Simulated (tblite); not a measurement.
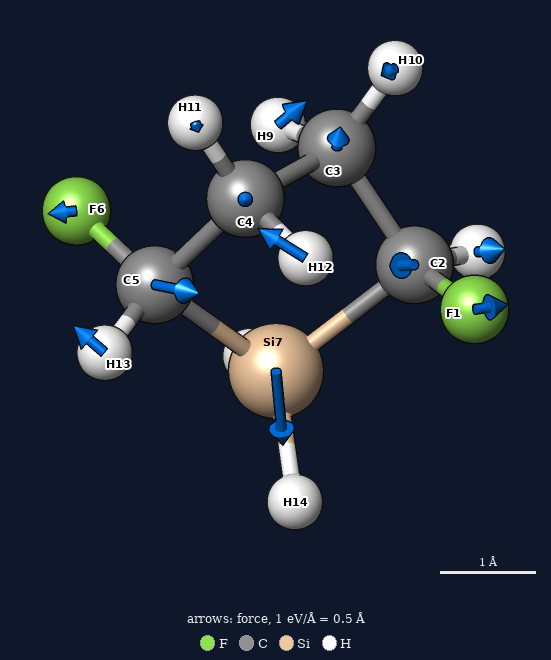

Starting geometry of C₄H₈F₂Si with the computed forces as blue arrows. Style: ball-and-stick. Shown at a tilt.

Theory: GFN2-xTB geometry optimisation, gas phase in tblite 0.8.0. 

> What follows when this structure is relaxed?

It isn't relaxed: the largest force vector, on the Si atom, is 2.08 eV/Å. The final displacements follow the starting forces only in part (cosine between the two patterns 0.39). After 62 geometry steps the energy has fallen by 60.6 kJ/mol. The atom that moves furthest after the best rigid fit is an H atom (0.50 Å). By element the largest moves are H 0.50 Å, F 0.42 Å, C 0.17 Å, Si 0.14 Å. Some distances before and after: C–Si 1.875 → 1.928 Å, C–H 1.118 → 1.091 Å, C–F 1.369 → 1.395 Å, C–C 1.541 → 1.526 Å. Among the angles between lasting bonds that change: F–C–H 114.1° → 104.9°, C–C–Si 96.6° → 105.4°, Si–C–H 109.3° → 116.8°. Among other motions, torsion angles change about C–C by about 25°.

A run of the GFN2-xTB geometry optimisation behind this (15 atoms in its input) took 0.36 s of wall time on one thread of Arm Neoverse V1, with a peak memory of 0.18 GiB. The host was shared with other jobs, which can slow a run.
